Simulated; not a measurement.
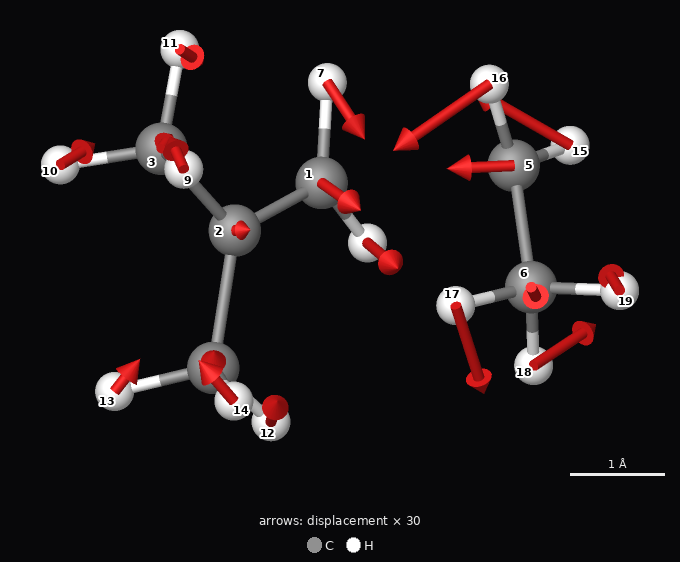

A saddle-point search of C6H13 (multiplicity 2). The starting structure is drawn; red arrows show the displacements, 30 times their true length. The two geometries are superimposed by the best rigid fit.

Style: ball-and-stick. Shown face on.

The reaction that was planned forms C1–C5 (atoms numbered from 1 in input order).

Theory: UKS PBE0-D4/def2-TZVP.

Q: What happened in the run?

A: The largest moves after the best rigid fit, 0.045 Å, are those of H atoms. Largest moves by element: H 0.045 Å, C 0.026 Å. Some distances before and after: C–C 2.367 → 2.328 Å, C–H 1.095 → 1.085 Å, C–H 1.105 → 1.097 Å, C–C 1.360 → 1.353 Å. The search converged after 8 steps with a largest force component of 0.0077 eV/Å and a curvature of −6.03 eV/Å² along the mode that it followed. The run took about 300 s of wall time on a shared GPU.

Limits of the set-up: the start holds two separate molecules, 2.4 Å apart at their closest, whose relative position is a soft coordinate.

Hardware: one NVIDIA H100 GPU, with 2 threads (processor not recorded). The GPU was shared, and the program was a development build.
